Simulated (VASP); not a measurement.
# Band edges against the vacuum: H-terminated Si(111), part 2 of 3

Aim: ionisation energy and electron affinity of H-terminated Si(111), from a slab and a bulk run lined up through core potentials.

VASP 6.6.1, plane waves and PAW; the level of theory is named at each step.

So far, gap on the k-mesh (eV): step 3 (band edges of the bulk) 0.614.

## 4. Relaxing the slab

This step: PBE; plane waves and PAW (Si, H) (VASP 6.6.1).

System of this step: H-terminated Si(111). The cell holds 14 atoms: 12 Si and 2 H. Cell: a = 3.867 Å, b = 3.867 Å, c = 35.516 Å, α = 90.0°, β = 90.0°, γ = 60.0°. It derives from Si. 12 layers of Si at this functional's lattice, H on top and H below. Vacuum lies along c.

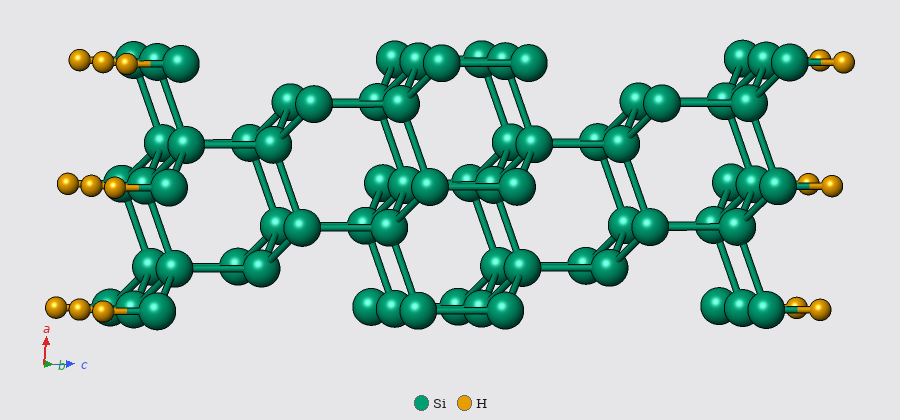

The cell of this step (silicon teal, hydrogen orange). 2×2×1 cells are drawn. Some periodic images of atoms are drawn too.

All atoms relax at the fixed cell.

INCAR

```
SYSTEM = Si6H
PREC = Normal
ENCUT = 320
EDIFF = 1E-05
NELM = 120
ISMEAR = 0
SIGMA = 0.03
LREAL = Auto
ALGO = Fast
GGA = PE
NBANDS = 39
LORBIT = 11
LWAVE = .FALSE.
LCHARG = .FALSE.
KPAR = 4
IBRION = 2
NSW = 60
ISIF = 2
EDIFFG = -0.03
POTIM = 0.4
MAXMIX = 40
IDIPOL = 3
LDIPOL = .TRUE.
DIPOL = 0.5 0.5 0.5
```

POSCAR

```
Si6H
1.0
    3.8669468306      0.0000000000      0.0000000000
    1.9334734153      3.3488741904      0.0000000000
    0.0000000000      0.0000000000     35.5160815455
Si H
12 2
Direct
    0.0000000000      0.0000000000      0.2666397800
    0.3333333300      0.3333333300      0.2888645600
    0.3333333300      0.3333333300      0.3555389100
    0.6666666700      0.6666666700      0.3777636900
    0.6666666700      0.6666666700      0.4444380400
    0.0000000000      0.0000000000      0.4666628300
    0.0000000000      0.0000000000      0.5333371700
    0.3333333300      0.3333333300      0.5555619600
    0.3333333300      0.3333333300      0.6222363100
    0.6666666700      0.6666666700      0.6444610900
    0.6666666700      0.6666666700      0.7111354400
    0.0000000000      0.0000000000      0.7333602200
    0.0000000000      0.0000000000      0.2252500700
    0.0000000000      0.0000000000      0.7747499300
```

KPOINTS

```
Automatic mesh
0
Gamma
9 9 1
0 0 0
```

Potentials, in the order of the species: Si and H (PBE family, release 64).

The run is started by

```sh
$ mpirun -np 4 vasp_std
```

What it wrote:

```text
[banner, memory and clock lines left out]
running    4 mpi-ranks, on    1 nodes
 distrk:  each k-point on    1 cores,    4 groups
 distr:  one band on    1 cores,    1 groups

 POSCAR found type information on POSCAR SiH
 POSCAR found :  2 types and      14 ions
 LDA part: xc-table for (Slater+PW92), standard interpolation
 POSCAR, INCAR and KPOINTS ok, starting setup
 FFT: planning ... GRIDC
 FFT: planning ... GRID_SOFT
 FFT: planning ... GRID
 WAVECAR not read
 entering main loop
       N       E                     dE             d eps       ncg     rms          rms(c)
DAV:   1     0.141663498468E+03    0.14166E+03   -0.13273E+04   936   0.669E+02
DAV:   2    -0.596026100759E+02   -0.20127E+03   -0.19265E+03  1300   0.149E+02
DAV:   3    -0.728359550232E+02   -0.13233E+02   -0.13048E+02  1099   0.373E+01
DAV:   4    -0.732994697344E+02   -0.46351E+00   -0.46215E+00  1386   0.832E+00
DAV:   5    -0.733133081653E+02   -0.13838E-01   -0.13831E-01  1288   0.138E+00    0.129E+01
RMM:   6    -0.721798357299E+02    0.11335E+01   -0.54522E-01   936   0.225E+00    0.772E+00
RMM:   7    -0.716431985177E+02    0.53664E+00   -0.14957E+00   978   0.386E+00    0.692E-01
RMM:   8    -0.716372205473E+02    0.59780E-02   -0.12173E-01   956   0.127E+00    0.264E-01
RMM:   9    -0.716377506001E+02   -0.53005E-03   -0.28427E-02  1024   0.604E-01    0.243E-01
RMM:  10    -0.716378401913E+02   -0.89591E-04   -0.68132E-03  1089   0.294E-01    0.220E-01
RMM:  11    -0.716381580877E+02   -0.31790E-03   -0.14068E-03   971   0.135E-01    0.105E-01
RMM:  12    -0.716370912215E+02    0.10669E-02   -0.25310E-03   940   0.147E-01    0.929E-02
RMM:  13    -0.716371184553E+02   -0.27234E-04   -0.39709E-04  1028   0.677E-02    0.809E-02
RMM:  14    -0.716371279976E+02   -0.95423E-05   -0.85155E-05   830   0.294E-02
   1 F= -.71637128E+02 E0= -.71637128E+02  d E =-.716371E+02
 curvature:   0.00 expect dE= 0.000E+00 dE for cont linesearch  0.000E+00
 trial: gam= 0.00000 g(F)=  0.814E-01 g(S)=  0.000E+00 ort = 0.000E+00 (trialstep = 0.100E+01)
 search vector abs. value=  0.814E-01
 bond charge predicted
       N       E                     dE             d eps       ncg     rms          rms(c)
DAV:   1    -0.716516719579E+02   -0.14554E-01   -0.10254E+00  1130   0.394E+00    0.473E-01
RMM:   2    -0.716597676692E+02   -0.80957E-02   -0.84377E-02   948   0.118E+00    0.985E-01
RMM:   3    -0.716618111385E+02   -0.20435E-02   -0.18747E-02   978   0.537E-01    0.113E+00
RMM:   4    -0.716619992289E+02   -0.18809E-03   -0.55810E-03  1062   0.271E-01    0.101E+00
RMM:   5    -0.716628875465E+02   -0.88832E-03   -0.15169E-03  1137   0.124E-01    0.101E+00
RMM:   6    -0.716639970416E+02   -0.11095E-02   -0.47346E-04   936   0.537E-02    0.110E+00
RMM:   7    -0.716589352848E+02    0.50618E-02   -0.27870E-02  1339   0.318E-01    0.135E-01
RMM:   8    -0.716603959593E+02   -0.14607E-02   -0.16754E-03   964   0.110E-01    0.220E-01
RMM:   9    -0.716603109151E+02    0.85044E-04   -0.27837E-04   934   0.495E-02    0.121E-01
RMM:  10    -0.716602924955E+02    0.18420E-04   -0.17479E-04   906   0.323E-02    0.549E-02
RMM:  11    -0.716603436884E+02   -0.51193E-04   -0.17981E-05   676   0.167E-02    0.822E-02
RMM:  12    -0.716603723753E+02   -0.28687E-04   -0.75107E-06   639   0.999E-03    0.990E-02
RMM:  13    -0.716603701519E+02    0.22234E-05   -0.12463E-06   600   0.503E-03
   2 F= -.71660370E+02 E0= -.71660370E+02  d E =-.232422E-01
[...]
3 F= -.71665845E+02 E0= -.71665845E+02  d E =-.287165E-01
[...]
4 F= -.71665861E+02 E0= -.71665861E+02  d E =-.287333E-01
[...]
5 F= -.71665852E+02 E0= -.71665852E+02  d E =-.287238E-01
 curvature:  -0.37 expect dE=-0.100E-03 dE for cont linesearch -0.963E-05
 ZBRENT: accuracy reached
 trial: gam=-0.01451 g(F)=  0.270E-03 g(S)=  0.000E+00 ort = 0.145E-02 (trialstep = 0.934E+00)
 search vector abs. value=  0.245E-03
 bond charge predicted
       N       E                     dE             d eps       ncg     rms          rms(c)
DAV:   1    -0.716660276900E+02   -0.17552E-03   -0.19193E-03  1020   0.171E-01    0.248E-02
RMM:   2    -0.716660325138E+02   -0.48238E-05   -0.11070E-04   954   0.445E-02    0.249E-02
RMM:   3    -0.716660322691E+02    0.24472E-06   -0.27936E-05   715   0.225E-02
   6 F= -.71666032E+02 E0= -.71666032E+02  d E =-.180517E-03
 trial-energy change:   -0.000181  1 .order   -0.000182   -0.000232   -0.000132
 step:   2.1718(harm=  2.1718)  dis= 0.00352  next Energy=   -71.666122 (dE=-0.270E-03)
 reached required accuracy - stopping structural energy minimisation
```

Elapsed: 25 s, on 4 MPI ranks of Intel Xeon 6975P-C (Granite Rapids), shared host; peak memory 1 GiB.

OUTCAR, selected parts (step 4):

```text
  LATTYP: Found a hexagonal cell.
 ALAT       =     3.8669468306
 C/A-ratio  =     9.1845280272

 Subroutine GETGRP returns: Found 12 space group operations
 (whereof 12 operations were pure point group operations)

The static configuration has the point symmetry D_3d.

 Found     12 irreducible k-points:

   k-points           NKPTS =     12   k-points in BZ     NKDIM =     12   number of bands    NBANDS=     39

   dimension x,y,z NGX =    18 NGY =   18 NGZ =  160
   dimension x,y,z NGXF=    36 NGYF=   36 NGZF=  320

   ENCUT  =  320.0 eV  23.52 Ry    4.85 a.u.   5.64  5.64 51.80*2*pi/ulx,y,z

   NELECT =      50.0000    total number of electrons

 dipolmoment           0.000000      0.000000      0.000000 electrons x Angstroem

 E-fermi :   0.9908

 k-point     1 :       0.0000    0.0000    0.0000
  band No.  band energies     occupation
    ...
     21       0.3495      2.00000
     22       0.6194      2.00000
     23       0.6194      2.00000
     24       0.8266      2.00000
     25       0.8266      2.00000
     26       2.4115      0.00000
     27       2.5314      0.00000
     28       2.7273      0.00000
     29       2.9845      0.00000
     30       3.2659      0.00000
    ...

 k-point     2 :       0.1111    0.0000    0.0000
  band No.  band energies     occupation
    ...
     21      -0.0520      2.00000
     22       0.1278      2.00000
     23       0.3099      2.00000
     24       0.4313      2.00000
     25       0.6604      2.00000
     26       3.0706      0.00000
     27       3.0839      0.00000
     28       3.1751      0.00000
     29       3.2680      0.00000
     30       3.5066      0.00000
    ...

  Total       -0.3664354     -0.3664354     -0.8254446      0.0000000      0.0000000      0.0000000
  in kB       -1.2764857     -1.2764857     -2.8754542      0.0000000      0.0000000      0.0000000
  external PRESSURE =      -1.8094752 kB  Pullay stress =       0.0000000 kB

  energy-cutoff  :      320.00
  volume of cell :      459.93
      direct lattice vectors                 reciprocal lattice vectors
     3.866946831  0.000000000  0.000000000     0.258601952 -0.149303907  0.000000000
     1.933473415  3.348874190  0.000000000     0.000000000  0.298607814  0.000000000
     0.000000000  0.000000000 35.516081546     0.000000000  0.000000000  0.028156259

 POSITION                                       TOTAL-FORCE (eV/Angst)
 -----------------------------------------------------------------------------------
      0.00000      0.00000      9.49196         0.000000     -0.000000      0.028624
      1.93347      1.11629     10.25537         0.000000     -0.000000     -0.003914
      1.93347      1.11629     12.62470        -0.000000     -0.000000     -0.017007
      3.86695      2.23258     13.41590         0.000000      0.000000     -0.014595
      3.86695      2.23258     15.78437         0.000000     -0.000000     -0.004386
      3.86695      0.00000     16.57480        -0.000000      0.000000     -0.000290
      0.00000      0.00000     18.94128         0.000000     -0.000000      0.000290
      1.93347      1.11629     19.73172         0.000000     -0.000000      0.004386
      1.93347      1.11629     22.10018        -0.000000      0.000000      0.014595
      3.86695      2.23258     22.89139        -0.000000     -0.000000      0.017007
      3.86695      2.23258     25.26071         0.000000     -0.000000      0.003914
      5.80042      3.34887     26.02412        -0.000000     -0.000000     -0.028624
      5.80042      3.34887      7.98545        -0.000000      0.000000      0.014270
      3.86695      0.00000     27.53063         0.000000     -0.000000     -0.014270
 -----------------------------------------------------------------------------------
    total drift:                               -0.000000      0.000000      0.000000

  FREE ENERGIE OF THE ION-ELECTRON SYSTEM (eV)
  ---------------------------------------------------
  free  energy   TOTEN  =       -71.6660322691 eV

  energy  without entropy=      -71.6660322691  energy(sigma->0) =      -71.66603227

 vacuum level on the upper side and lower side of the slab         5.314         5.314

 total charge
# of ion       s       p       d       tot
------------------------------------------
    1        0.742   0.960   0.000   1.702
    2        0.746   0.947   0.000   1.693
    3        0.749   0.932   0.000   1.681
    4        0.751   0.931   0.000   1.682
    5        0.751   0.930   0.000   1.681
    6        0.751   0.931   0.000   1.682
    7        0.751   0.931   0.000   1.682
    8        0.751   0.930   0.000   1.681
    9        0.751   0.931   0.000   1.682
   10        0.749   0.932   0.000   1.681
   11        0.746   0.947   0.000   1.693
   12        0.742   0.960   0.000   1.702
   13        0.560   0.012   0.000   0.572
   14        0.560   0.012   0.000   0.572
--------------------------------------------------
tot         10.101  11.285   0.000  21.386

[... 1 part as in an earlier step ...]

[... 7 further parts left out ...]
```

CONTCAR:

```
Si6H
   1.00000000000000
     3.8669468305999999    0.0000000000000000    0.0000000000000000
     1.9334734152999999    3.3488741904000001    0.0000000000000000
     0.0000000000000000    0.0000000000000000   35.5160815455000005
  Si              H
    12     2
Direct
     0.0000000000000000    0.0000000000000000    0.2672580821897048
     0.3333333300000021    0.3333333300000021    0.2887529933792168
     0.3333333300000021    0.3333333300000021    0.3554642024527762
     0.6666666699999979    0.6666666699999979    0.3777416293231588
     0.6666666699999979    0.6666666699999979    0.4444287051391609
     1.0000000000000000    0.0000000000000000    0.4666844773253540
     0.0000000000000000    0.0000000000000000    0.5333155226746459
     0.3333333300000021    0.3333333300000021    0.5555712948608391
     0.3333333300000021    0.3333333300000021    0.6222583706768412
     0.6666666699999979    0.6666666699999979    0.6445357975472239
     0.6666666699999979    0.6666666699999979    0.7112470066207833
     1.0000000000000000    1.0000000000000000    0.7327419178102951
     1.0000000000000000    1.0000000000000000    0.2248404146843639
     1.0000000000000000    0.0000000000000000    0.7751595853156362
```

The run keeps the 12 symmetry operations of its start, so it cannot find a distortion of lower symmetry.

Step by step:

| step | energy less that of the first step (eV) | largest force (eV/Å) |
| --- | --- | --- |
| 1 | 0.0000 | 0.8175 |
| 2 | -0.0232 | 0.3217 |
| 3 | -0.0287 | 0.0427 |
| 4 | -0.0287 | 0.0426 |
| 5 | -0.0287 | 0.0426 |
| 6 | -0.0289 | 0.0286 |

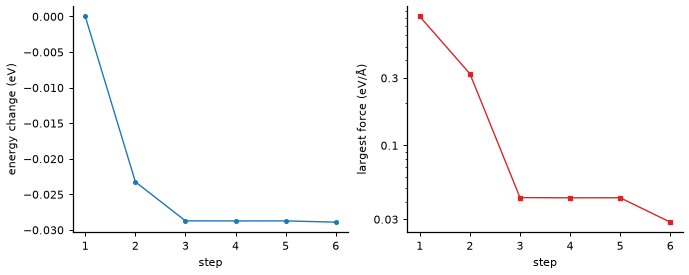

Energy and largest force along the relaxation.

The atoms that moved most (Å):

| atom | dx | dy | dz | length |
| --- | --- | --- | --- | --- |
| Si1 | 0.000 | 0.000 | 0.022 | 0.022 |
| Si12 | 0.000 | 0.000 | -0.022 | 0.022 |
| H13 | 0.000 | 0.000 | -0.015 | 0.015 |
| H14 | 0.000 | 0.000 | 0.015 | 0.015 |

Final coordinates:

```xyz
14
Lattice="3.8669 0.0000 0.0000 1.9335 3.3489 0.0000 0.0000 0.0000 35.5161" Properties=species:S:1:pos:R:3
Si    0.0000    0.0000    9.4920
Si    1.9335    1.1163   10.2554
Si    1.9335    1.1163   12.6247
Si    3.8669    2.2326   13.4159
Si    3.8669    2.2326   15.7844
Si    0.0000    0.0000   16.5748
Si    0.0000    0.0000   18.9413
Si    1.9335    1.1163   19.7317
Si    1.9335    1.1163   22.1002
Si    3.8669    2.2326   22.8914
Si    3.8669    2.2326   25.2607
Si    0.0000    0.0000   26.0241
H     0.0000    0.0000    7.9855
H     0.0000    0.0000   27.5306
```

This step gave:

- electronic cycles: 39
- electrons: 50
- free energy (TOTEN): -71.6660 eV
- Fermi energy: 0.9908 eV
- dipole moment: 0, 0, 0 e·Å
- gap on the k-mesh: 0.8634 eV
- least direct gap on the k-mesh: 1.585 eV

The run ended after 6 ionic steps, 0.029 eV below its first step, once the forces on the free atoms met EDIFFG = -0.03.

[end of part 2 of 3]

[Lines on the potential files, build, host, timing and source positions are cut from VASP's logs without a mark.]

[Logs are printed without paths, hosts, clocks, repeated set-up lines and the standing remarks that a program may print on its own settings, such as how far it seeks lower states.]

[Hosts, paths, dates, database ids (printed as entryN), source tags and the programs' standing remarks are cut or masked in the printed files.]

[Runs that stopped without an error message from VASP are left out.]

[In band tables of VASP the shares of atoms and orbitals are scaled to a sum of 1 inside the atoms' spheres.]
